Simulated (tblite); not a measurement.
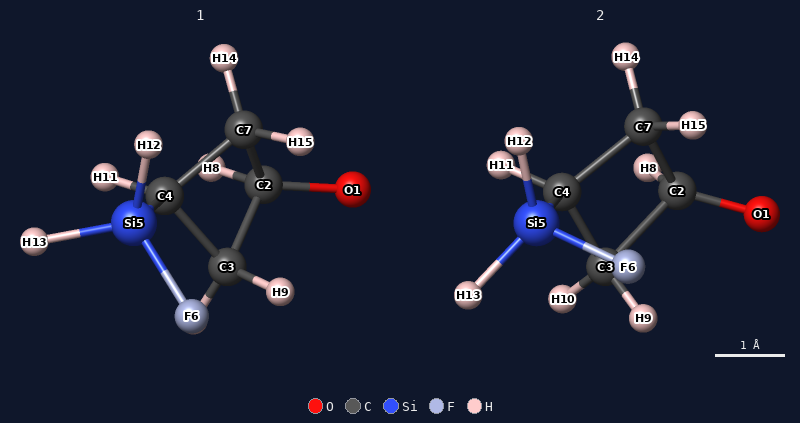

Two geometries of C₄H₈FOSi (multiplicity 2), drawn at one scale. One is the start of a relaxation, the other its converged end. A ball-and-stick model, seen from a free direction.

Computed with tblite, GFN2-xTB geometry optimisation, gas phase. 

### Which geometry has the lower energy?

Structure 2 is the relaxed one. The atom that moves furthest after the best rigid fit is H13 (0.94 Å). By element the largest moves are H 0.94 Å, F 0.92 Å, O 0.54 Å, C 0.38 Å, Si 0.09 Å. Among the contacts that change: O1–C2 1.361 → 1.284 Å, Si5–F6 1.681 → 1.605 Å, C2–C3 1.542 → 1.606 Å, C4–Si5 1.847 → 1.906 Å. Among the angles between lasting bonds that change: H12–Si5–H13 105.7° → 116.5°, H14–C7–H15 116.5° → 109.4°, C3–C4–C7 85.6° → 92.6°. Among other motions, torsion angles change about C4–Si5 by about 40°. Over 90 geometry steps the energy falls by 0.836 eV.

The GFN2-xTB geometry optimisation behind this (15 atoms in its input) took 0.54 s on one thread of Arm Neoverse V1, with a peak memory of 0.18 GiB. The host was shared with other jobs, which can slow a run.
